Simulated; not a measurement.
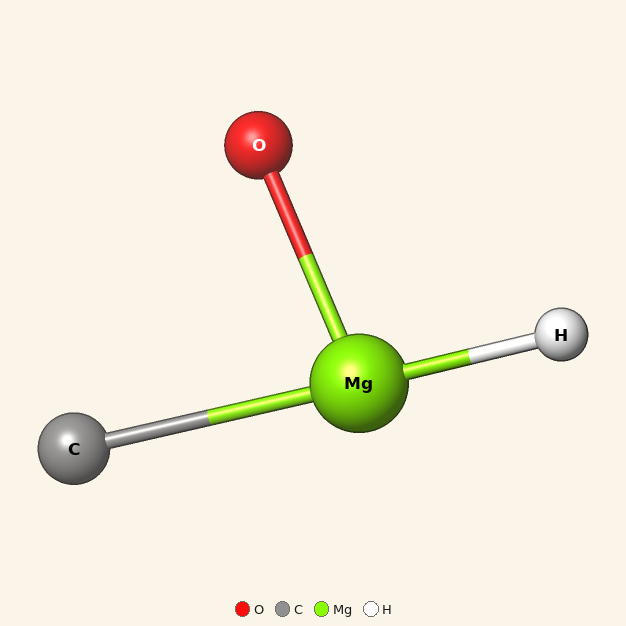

The picture shows the input geometry.

Input file:

```yaml
crystal:
  periodic: [false, false, false]
  atoms:
    - {symbol: O, position_ang: [0.435334, 2.033320, -0.218861]}
    - {symbol: C, position_ang: [0.389830, -0.322803, 1.199144]}
    - {symbol: Mg, position_ang: [-0.312595, 0.246393, -0.948516]}
    - {symbol: H, position_ang: [-0.803318, 0.667317, -2.473315]}
basis:
  gaussian: {orbitals: def2-SVP}
total_charge: 1
hamiltonian: {xc: pbe, dispersion: d4}
relax: {f_tol: 0.03, max_steps: 250}
```

It was started with:

```sh
dft run in.yaml --threads 2 --pin off --events-out ev --progress --plain --max-ram 4352MiB
```

Result (its end):

```
538 factors; their error is unknown
mean field -8525.11229292 eV, -313.2920982363 hartree, gradient 9.3e-6 eV, S^2 0.000000; 1 other end points of the search recorded, 0 dependent functions left out
the calculation of the forces begins
reference -8525.11233491 eV, -313.2920997791 hartree; 13, 13 occupied and 38, 38 virtual orbitals, 538 factors
Total energy: -8525.14935727 eV, -313.2934603258 hartree
Atom 0 at     0.384661     0.714421     0.511640 Å, force    -0.001869    -0.001675    -0.003664 eV/Å
Atom 1 at     0.818335     0.754039     1.585733 Å, force     0.002730     0.002460     0.005337 eV/Å
Atom 2 at    -0.431369     0.622783    -1.498428 Å, force    -0.002783    -0.003468    -0.004811 eV/Å
Atom 3 at    -1.062376     0.532984    -3.040493 Å, force     0.001922     0.002683     0.003138 eV/Å
Dipole moment:    -0.059274     0.002048    -0.151633 e Å
```

Cost: the calculation behind this (4 atoms in its input) took 17 s on 2 threads of Arm Neoverse V1. The host was shared, and the program was a development build.
